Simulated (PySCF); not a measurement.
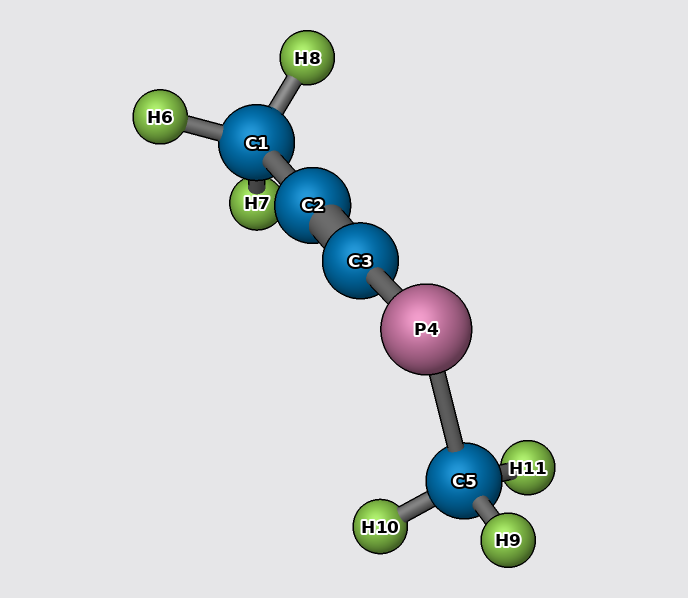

The thickness of each stick grows with its Mayer bond order. Charge −1, singlet. The geometry was computed by an optimisation with GFN2-xTB. No frequency run is at hand to confirm it as a minimum. Level of theory: PBE0/pcSseg-1 (PySCF 2.14.0).

Which bond has the highest Mayer bond order?

Answer. C2–C3, 2.53, at a length of 1.212 Å.

List the Mayer bond orders of C1–C2, C1–H7, C1–H6, C2–C3, C3–P4, P4–C5, C5–H9, C5–H10 (one bond of each equivalent set).

```tsv
bond	Mayer order	length (Å)
C1–C2	1.18	1.456
C1–H7	0.94	1.095
C1–H6	0.93	1.097
C2–C3	2.53	1.212
C3–P4	1.18	1.734
P4–C5	0.91	1.879
C5–H9	0.97	1.091
C5–H10	0.96	1.092
```

The geometry is semi-empirical. Around P such bond lengths and angles can be off by a tenth of an ångström or more and by several degrees, and values that hang on the shape move with them.

Cost: the PBE0/pcSseg-1 NMR shielding run behind this (11 atoms in its input) took 8.1 s of wall time on one thread of Arm Neoverse V2, with a peak memory of 0.58 GiB. The host was shared with other jobs.
